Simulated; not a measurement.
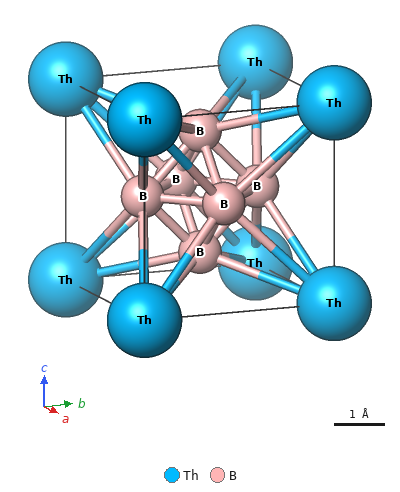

Fig. 1: The input geometry (ball-and-stick view of the cell of the calculation, seen slightly off an axis).

## Single-point calculation of ThB6

System: ThB6 (Pm-3m, 7 atoms in the cell).
Method: DFT, PBE, plane waves, PAW, Ueff = 4 eV on B g.

The structure was built on a prototype by a generator; it need not be a known phase.

Input
```yaml
crystal:
  lattice:
    - [4.109202748, 0.0, 0.0]
    - [0.0, 4.109202748, 0.0]
    - [0.0, 0.0, 4.109202748]
  atoms:
    - { symbol: Th, position: [0.0, 0.0, 0.0] }
    - { symbol: B, position: [0.1974482846, 0.5, 0.5] }
    - { symbol: B, position: [0.8025517154, 0.5, 0.5] }
    - { symbol: B, position: [0.5, 0.5, 0.1974482846] }
    - { symbol: B, position: [0.5, 0.5, 0.8025517154] }
    - { symbol: B, position: [0.5, 0.1974482846, 0.5] }
    - { symbol: B, position: [0.5, 0.8025517154, 0.5] }
basis:
  ecutwfc: 420
  ecutrho_ratio: 4
kpoints:
  mp_grid: { grid: [8, 8, 8] }
hamiltonian:
  xc: pbe
  hubbard: { sites: [{ species: B, l: g, u_eff: 4.0 }] }
scf:
  occupations: { method: gaussian, width: 0.05 }
  max_iter: 75
output:
  forces: true
  stress: true
```

Hardware: 4 threads of Arm Neoverse V1, 24 GiB of memory available, shared host.

Launched with:
```bash
dft run input.yaml --threads 4 --pin off --max-ram 8192MiB --backend cpu --events-out ev --progress --plain --runs-dir out
```

Output
```
Error: YAML parse error: error: line 21 column 12: hamiltonian.hubbard: unknown variant `g`, expected one of `s`, `p`, `d`, `f`
  --> <input>:21:12
   |
19 | hamiltonian:
20 |   xc: pbe
21 |   hubbard: { sites: [{ species: B, l: g, u_eff: 4.0 }] }
   |            ^ hamiltonian.hubbard: unknown variant `g`, expected one of `s`, `p`, `d`, `f`
22 | scf:
23 |   occupations: { method: gaussian, width: 0.05 }
   |
```

What the run reported

| quantity | value |
| --- | --- |
| outcome | refused by the program |
| space group (tolerance 0.01 Å) | Pm-3m (221) |

What went wrong

A setting was made wrong on purpose: a U on a shell that isn't there (`hamiltonian.hubbard`). The program refused the input: “YAML parse error: error: line 21 column 12: hamiltonian.hubbard: unknown variant `g`, expected one of `s`, `p`, `d`, `f` --> <input>:21:12 | 19 | hamiltonian: 20 | xc: pbe 21 | hubbard: { sites: [{ species: B, l: g, u_eff: 4.0 }] } | ^ hamiltonian.hubbard: unknown variant `g`, expected one of `s`, `p`, `d`, `f` 22 | …”

Cost: the run behind this (7 atoms in its input) lasted 0.02 s of wall time on 4 threads of Arm Neoverse V1. The machine was shared with other jobs. The program was a development build.
